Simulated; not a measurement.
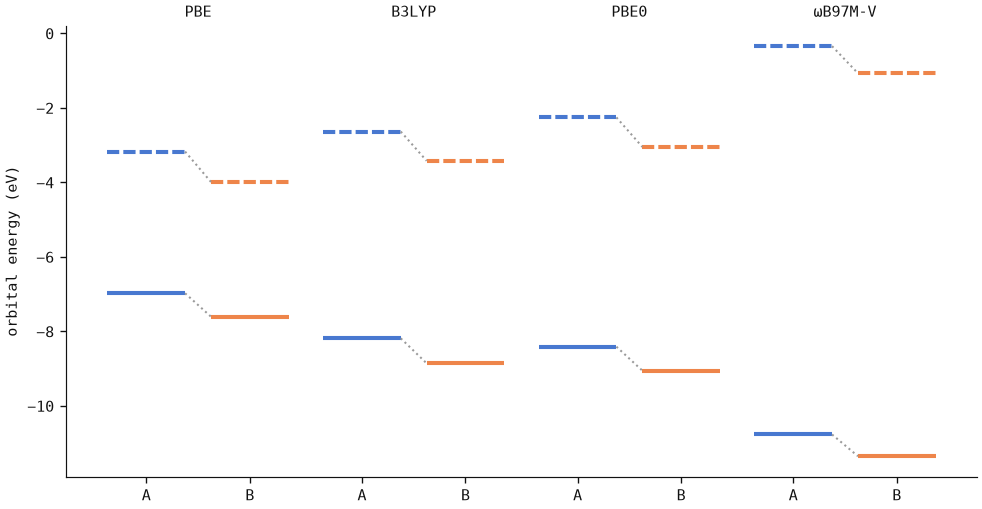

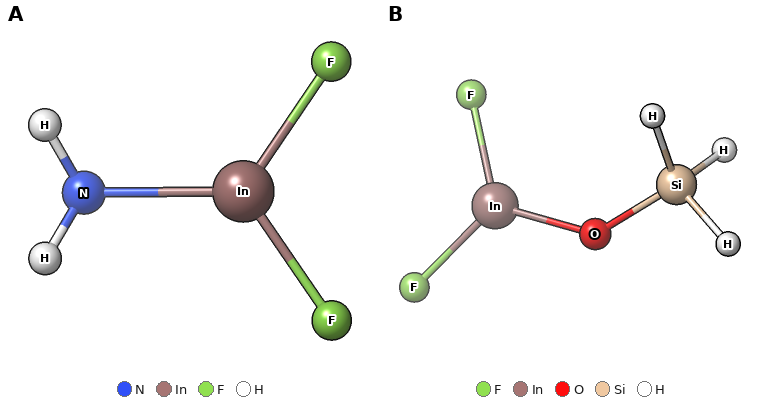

One change: A, InNH₂F₂ (SMILES [NH2][In]([F])[F]), becomes B, InSiH₃OF₂ (SMILES [F][In]([F])[O][SiH3]). NH₂ on In is replaced by SiH₃O (bound through O). HOMO (solid) and LUMO (dashed) computed in def2-TZVPP at PBE0-D4/def2-TZVP geometries, both minima by their frequencies, gas phase.

> What does the change do to HOMO and LUMO?

PBE: the HOMO falls by 0.63 eV, the LUMO falls by 0.82 eV, and the separation goes from 3.80 to 3.62 eV. B3LYP: the HOMO falls by 0.67 eV, the LUMO falls by 0.79 eV, and the separation goes from 5.55 to 5.44 eV. PBE0: the HOMO falls by 0.64 eV, the LUMO falls by 0.79 eV, and the separation goes from 6.16 to 6.01 eV. ωB97M-V: the HOMO falls by 0.58 eV, the LUMO falls by 0.73 eV, and the separation goes from 10.43 to 10.28 eV.

> Do the functionals agree on the effect?

They agree on the direction for both levels; the HOMO shift lies between −0.67 and −0.58 eV and the LUMO shift between −0.82 and −0.73 eV, while the separations themselves differ by up to 6.7 eV between functionals.

Known limits of this run: core potentials past krypton; spin-orbit coupling is left out, and with In it can shift these values; one conformer of each flexible molecule.
